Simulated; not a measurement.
# Run report: GdSi, geometry relaxation (part 1 of 2)

The run: geometry relaxation of GdSi (Pm-3m, 4 atoms in the cell). Method and program: DFT PBE, scalar-relativistic, plane waves, PAW, spin-polarised.

The structure was built on a prototype by a generator; it need not be a known phase. It belongs to a series of runs on one base structure; here: volume × 1.040. Figures and captions count atoms from 1; the log counts them from 0 in places.

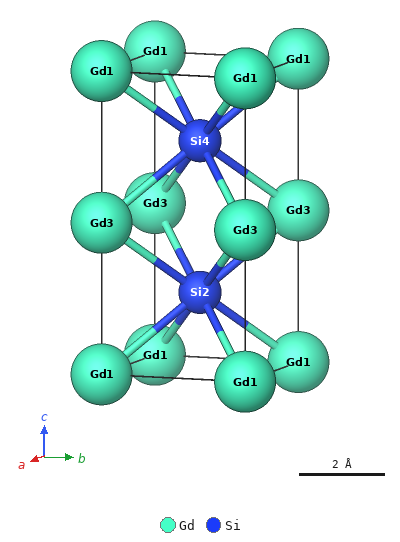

Figure 1. The input geometry (ball-and-stick view of the cell of the calculation, seen slightly off an axis; atoms are numbered from 1 in the order of the input). An atom can appear more than once, as a periodic image. Near neighbours in the periodic cell (some may lie outside the picture): Gd has 8 Si at 3.12 Å; Si has 8 Gd at 3.12 Å.

## Results in brief

- outcome: converged
- space group (tolerance 0.01 Å): Pm-3m (221)
- electrons treated: 44
- free energy: −19937.8511 eV
- Fermi energy: 11.767 eV
- gap on the k-point mesh: none (metallic)
- net moment of the cell: 0.00 μB
- integrated absolute moment: 14.53 μB
- pressure: −2.47 GPa
- final volume: 93.88 Å³
- largest force (length of the vector) at the end: under 0.001 eV/Å
- final cell: a = 3.607 Å, b = 3.607 Å, c = 7.215 Å, α = 90.00°, β = 90.00°, γ = 90.00°
- hardware: 2 threads of Arm Neoverse V2, 24 GiB of memory available, shared host
- wall time: 21 s (CPU time 41 s)
- peak memory: 0.6 GiB

## Input
```yaml
crystal:
  lattice:
    - [3.6072536592, 0.0, 0.0]
    - [0.0, 3.6072536592, 0.0]
    - [0.0, 0.0, 7.2145073184]
  atoms:
    - { symbol: Gd, position: [0.0, 0.0, 0.0], spin: 7.7 }
    - { symbol: Si, position: [0.5, 0.5, 0.25] }
    - { symbol: Gd, position: [0.0, 0.0, 0.5], spin: -7.7 }
    - { symbol: Si, position: [0.5, 0.5, 0.75] }
basis:
  ecutwfc: 420
  ecutrho_ratio: 4
kpoints:
  mp_grid: { grid: [10, 10, 5] }
hamiltonian:
  xc: pbe
scf:
  occupations: { method: gaussian, width: 0.05 }
output:
  forces: true
  stress: true
  eigenvalues: true
  populations: true
  write_density: true
  write_potential: true
  elf: true
  volumetric_format: npy
magnetization:
  spin_polarized: true
relax:
  f_tol: 0.01
  max_steps: 40
  cell: { stress_tol: 0.1, fix: [volume] }
```

Launched with:
```bash
dft run input.yaml --threads 2 --pin off --max-ram 2662MiB --backend cpu --events-out ev --progress --plain --runs-dir out
```

## Log
```
Gd: projections on atomic orbitals take those of the free atom [Kr 4d10] 4f7 5s2 5p6 5d1 6s2, of charge +0.00 (hamiltonian.pseudopotentials.projection_atoms); the dataset's partial waves leave at most 2.5e-4 of an orbital's norm unspanned inside its sphere
Engine: dft, aarch64-unknown-linux-gnu
Pseudopotentials: kind: paw
Pseudopotential: Gd, paw, valence charge 18, recommended cutoff 420 eV (normal), Gd.paw
Pseudopotential: Si, paw, valence charge 4, recommended cutoff 420 eV (normal), Si.paw
Functional definition: PBE
  parameter kappa = 0.804
  parameter beta = 0.06672455060314922
  exchange = pbe_x(kappa = kappa, mu = beta*pi^2/3)
  correlation = pbe_c(beta = beta)
Crystal: 4 atoms, lattice volume = 93.877 Å³
Basis set: ecut = 420 eV, 1841 PW (Γ), exchange–correlation on 50×50×100 points (8 copies of the dense FFT grid, shifted against one another)
Bands: 36, of which v1, the nominal top of the filled ones, is band 22 counted from 1 (21 counted from 0)
Symmetry: 16 space group operations
Space group: P4/mmm (ITA 123), of the structure as read, at distance tolerance 4.5e-5 Å
Magnetic group: BNS 123.348 (UNI 1008), of the structure as read, at distance tolerance 4.5e-5 Å
k-points: 63 of 500
Non-local potential: Gd, projectors of the file, l = 0: 3, l = 1: 2, l = 2: 2, l = 3: 3
Non-local potential: Si, projectors of the file, l = 0: 2, l = 1: 2, l = 2: 2
PAW form: soft (Blöchl's): semilocal exchange-correlation on the pseudo side does not see the compensation charge
PAW one-centre angular grid: Gd, 590 points (default); XC on 64 Gauss nodes
PAW one-centre angular grid: Si, 110 points (default); XC on 64 Gauss nodes
Initial density: superposition of atomic densities (chi_scale 0.1, normalization cell)
Starting moments: Σ|m| = 15.4 μB on 2 of 4 sites
Starting magnetic order: antiferromagnet; a translation exchanges its spin sublattices: spin-degenerate at every k-point
Initial wavefunctions: pseudopotential atomic-orbital guess
Functional: x = pbe(κ = 0.804, μ = 0.2195149727645171), c = pbe(β = 0.06672455060314922)
SCF iter   1: F=—  HF=-19937.644086 eV  |F-HF|=—  |Δ(HF+E_count)|=         —  Δρ=2.22e-2 (↑2.22e-2 ↓2.22e-2)  dr2=1.47e0  dr2_m=2.14e-1  M=0.000 μB ∫|m|=14.157 μB  β_m=0.30  ethr=3.10e-3  ⟨swp⟩=6.0  Hψ=9331  notcnv=0  defer=62
Mixer restart at iter 1: flushing history
preconditioner: auto → Kerker (q_TF=auto, 2.405 Å⁻¹)  [metal: Δε(μ)=0.017 eV  Ē_g=10.409 eV  σ=0.050 eV  W_gap=0.19  n_scr=16 (ndim 8)  ℏωp=24.2 eV  f_vac=0.000  D(μ)=6.13/eV (n_scr^D=54)]
spin=Collinear: Kerker preconditioning applied to the charge; magnetization (m = ρ↑ − ρ↓) channel mixes plain (no charge-response kernel on spin).
SCF iter   2: F=—  HF=-19937.761718 eV  |F-HF|=—  |Δ(HF+E_count)|=   1.18e-1  Δρ=1.74e-2 (↑1.74e-2 ↓1.74e-2)  dr2=8.12e-1  dr2_m=1.50e-1  M=0.000 μB ∫|m|=14.208 μB  β_m=0.55  ethr=3.10e-3  ⟨swp⟩=2.2  Hψ=3284  notcnv=0  defer=341
SCF iter   3: F=—  HF=-19937.868532 eV  |F-HF|=—  |Δ(HF+E_count)|=   1.07e-1  Δρ=7.44e-3 (↑7.44e-3 ↓7.44e-3)  dr2=2.24e-1  dr2_m=5.62e-3  M=0.000 μB ∫|m|=14.400 μB  β_m=0.52  ethr=1.85e-3  ⟨swp⟩=3.3  Hψ=4023  notcnv=0  defer=355
SCF iter   4: F=—  HF=-19937.845598 eV  |F-HF|=—  |Δ(HF+E_count)|=   2.29e-2  Δρ=1.86e-3 (↑1.86e-3 ↓1.86e-3)  dr2=6.64e-3  dr2_m=1.29e-3  M=0.000 μB ∫|m|=14.471 μB  β_m=0.76  ethr=5.09e-4  ⟨swp⟩=3.4  Hψ=5194  notcnv=0  defer=309
SCF iter   5: F=—  HF=-19937.850972 eV  |F-HF|=—  |Δ(HF+E_count)|=   5.37e-3  Δρ=5.48e-4 (↑5.48e-4 ↓5.48e-4)  dr2=6.59e-4  dr2_m=9.17e-5  M=0.000 μB ∫|m|=14.502 μB  β_m=0.88  ethr=1.51e-5  ⟨swp⟩=2.0  Hψ=4261  notcnv=0  defer=307
SCF iter   6: F=—  HF=-19937.851067 eV  |F-HF|=—  |Δ(HF+E_count)|=   9.52e-5  Δρ=1.41e-4 (↑1.41e-4 ↓1.41e-4)  dr2=4.56e-5  dr2_m=3.52e-6  M=0.000 μB ∫|m|=14.518 μB  β_m=0.94  ethr=1.50e-6  ⟨swp⟩=2.0  Hψ=3665  notcnv=0  defer=307
SCF iter   7: F=—  HF=-19937.851063 eV  |F-HF|=—  |Δ(HF+E_count)|=   4.40e-6  Δρ=3.12e-5 (↑3.12e-5 ↓3.12e-5)  dr2=2.33e-6  dr2_m=2.85e-7  M=0.000 μB ∫|m|=14.521 μB  β_m=0.97  ethr=1.04e-7  ⟨swp⟩=2.0  Hψ=3659  notcnv=0  defer=307
SCF iter   8: F=—  HF=-19937.851065 eV  |F-HF|=—  |Δ(HF+E_count)|=   2.06e-6  Δρ=8.60e-6 (↑8.60e-6 ↓8.60e-6)  dr2=1.21e-7  dr2_m=4.15e-8  M=0.000 μB ∫|m|=14.523 μB  β_m=0.99  ethr=5.30e-9  ⟨swp⟩=2.0  Hψ=3660  notcnv=0  defer=307
SCF iter   9: F=-19937.851065 eV  HF=-19937.851065 eV  |F-HF|=7.81e-9  |Δ(HF+E_count)|=   1.50e-7  Δρ=2.18e-6 (↑2.18e-6 ↓2.18e-6)  dr2=5.60e-9  dr2_m=3.15e-9  M=0.000 μB ∫|m|=14.524 μB  ethr=2.27e-10  ⟨swp⟩=15.2  Hψ=17928  notcnv=0
SCF 1 converged in 9 iterations: F = -19937.851065 eV  dr2 = 5.60e-9
  greatest PAW one-centre occupation: 0.999 electrons in one spin orbital (limit 2), on the Gd atom at site 2 (counted from 0), in its partial waves of l = 0
relax step   1: F+E_penalty+E_count = -19937.85106485 eV  Δ(F+E_penalty+E_count) = +0.000e0 eV  max|allowed force component| = 4.191e-31 eV/Å  Δτ_max = 0.0000 Å  P = -2.473 GPa  Ω = 93.877 Å³  fix = [volume]  reactions: volume -2.473 GPa  (9 SCF iters, dr2 threshold 1.00e-7 eV, accepted)
Initial density: handed on by an earlier stage of this run
Starting moments: Σ|m| = 15.4 μB on 2 of 4 sites; this step starts from the density that it was given
Initial wavefunctions: pseudopotential atomic-orbital guess (no wavefunctions were taken with the density)
iter 1 solved again at ethr=2.34e-9 eV; its pass at ethr=3.10e-3 eV (dr2=1.03e-6 eV) is discarded
SCF iter   1: F=—  HF=-19937.851065 eV  |F-HF|=—  |Δ(HF+E_count)|=         —  Δρ=2.11e-6 (↑2.11e-6 ↓2.11e-6)  dr2=6.66e-9  dr2_m=2.75e-9  M=0.000 μB ∫|m|=14.524 μB  β_m=0.65  ethr=2.34e-9  ⟨swp⟩=5.0  Hψ=18196  notcnv=0
preconditioner: auto → Kerker (q_TF=auto, 2.405 Å⁻¹)  [metal: Δε(μ)=0.011 eV  Ē_g=10.688 eV  σ=0.050 eV  W_gap=0.12  n_scr=16 (ndim 8)  ℏωp=24.2 eV  f_vac=0.000  D(μ)=6.14/eV (n_scr^D=54)]
spin=Collinear: Kerker preconditioning applied to the charge; magnetization (m = ρ↑ − ρ↓) channel mixes plain (no charge-response kernel on spin).
SCF iter   2: F=—  HF=-19937.851065 eV  |F-HF|=—  |Δ(HF+E_count)|=   4.01e-8  Δρ=1.37e-6 (↑1.37e-6 ↓1.37e-6)  dr2=2.18e-9  dr2_m=1.12e-9  M=0.000 μB ∫|m|=14.524 μB  β_m=0.58  ethr=1.51e-11  ⟨swp⟩=2.3  Hψ=3799  notcnv=0
SCF iter   3: F=—  HF=-19937.851065 eV  |F-HF|=—  |Δ(HF+E_count)|=   4.09e-9  Δρ=9.17e-7 (↑9.17e-7 ↓9.17e-7)  dr2=1.05e-9  dr2_m=5.57e-10  M=0.000 μB ∫|m|=14.524 μB  β_m=0.73  ethr=4.94e-12  ⟨swp⟩=2.1  Hψ=3481  notcnv=0
SCF iter   4: F=—  HF=-19937.851065 eV  |F-HF|=—  |Δ(HF+E_count)|=   3.52e-9  Δρ=2.44e-7 (↑2.44e-7 ↓2.44e-7)  dr2=9.55e-11  dr2_m=2.54e-11  M=0.000 μB ∫|m|=14.524 μB  β_m=0.86  ethr=2.39e-12  ⟨swp⟩=2.5  Hψ=3625  notcnv=0
SCF iter   5: F=—  HF=-19937.851065 eV  |F-HF|=—  |Δ(HF+E_count)|=  1.49e-10  Δρ=6.72e-8 (↑6.72e-8 ↓6.72e-8)  dr2=9.86e-12  dr2_m=2.19e-12  M=0.000 μB ∫|m|=14.524 μB  β_m=0.86  ethr=1.00e-12  ⟨swp⟩=2.0  Hψ=3659  notcnv=0
SCF iter   6: F=-19937.851065 eV  HF=-19937.851065 eV  |F-HF|=0.00e0  |Δ(HF+E_count)|=  2.18e-11  Δρ=2.25e-8 (↑2.25e-8 ↓2.25e-8)  dr2=1.11e-12  dr2_m=5.25e-14  M=0.000 μB ∫|m|=14.524 μB  ethr=1.00e-12  ⟨swp⟩=5.3  Hψ=10024  notcnv=0
SCF 2 converged in 6 iterations: F = -19937.851065 eV  dr2 = 1.11e-12
relax step   2: F+E_penalty+E_count = -19937.85106486 eV  Δ(F+E_penalty+E_count) = -9.248e-9 eV  max|allowed force component| = 4.684e-31 eV/Å  Δτ_max = 0.0000 Å  P = -2.473 GPa  Ω = 93.877 Å³  fix = [volume]  reactions: volume -2.473 GPa  stress off target by 8.92e-2 GPa on what of the cell is left free  SCF on the basis re-selected at this cell (its energy is not comparable with the rows above)  (6 SCF iters)
```

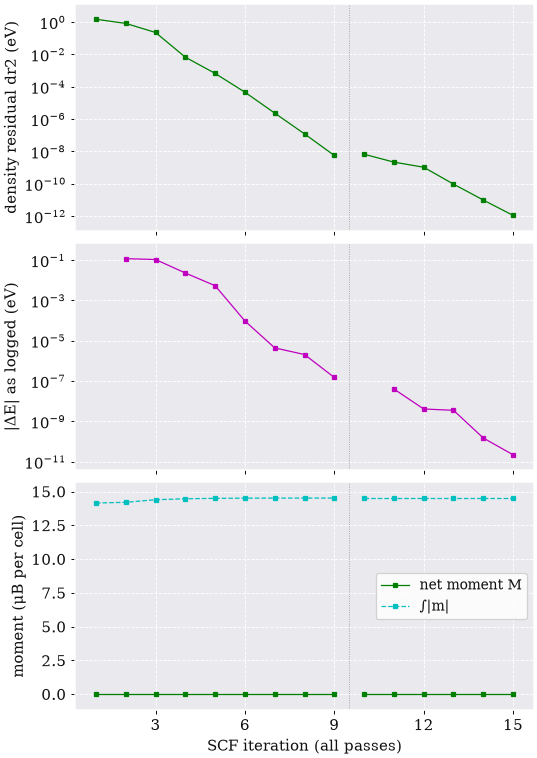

Figure 2. Convergence of the self-consistent field: density residual dr2, size of the energy change and magnetic moment against the SCF iteration. The dotted lines part the SCF passes of the relaxation: geometry steps, rejected trials and re-solves on a re-selected basis. The passes take 9 and 6 iterations. The net moment stays at 0.0 μB per cell.

```
basis re-selected at this cell: Δ(F+E_penalty+E_count) = -9.248e-9 eV, ΔP = +0.000 GPa vs the last step (what re-selecting the basis moved, of the pressure what is left beyond the Pulay correction that the steps carried, after the strain that the cell walked since its last selection, with what the two solves' SCF thresholds leave and, on support functions, any second-order correction that the steps lacked; it is no measure of the basis error at this ecutwfc). This SCF's stress stands 8.92e-2 GPa from its target on what of the cell is left free (relax.cell.stress_tol is 1.00e-1 GPa) and its largest allowed force component is 4.68e-31 eV/Å (relax.f_tol is 1.00e-2 eV/Å): within both
SCF converged after 6 iterations
Magnetization: 0.0000 μB (22.0000 up, 22.0000 down)
Absolute magnetization: 14.5263 μB (∫|ρ↑−ρ↓|, with the PAW one-centre terms)
Spin contamination: 7.1640 ħ² per cell (⟨S²⟩ above its minimum at these occupations)
Per-site moments (μB) at R_I (Å): [(7.006315433516938, 1.2886389890391492), (1.8024828900124826e-16, 1.2886389890391492), (-7.006315433516938, 1.2886389890391492), (-1.8471654690404973e-16, 1.2886389890391492)]
Free energy (F): -19937.851065 eV
Harris-Foulkes:  -19937.851065 eV  (|F-HF|=0.00e0)
Internal energy: -19937.843385 eV  (E = F + TS)
E sigma→0 (E₀):  -19937.847225 eV
Entropy (-TS):   -0.007680 eV (-1.920 meV/atom)
Fermi energy:    11.767207 eV
```
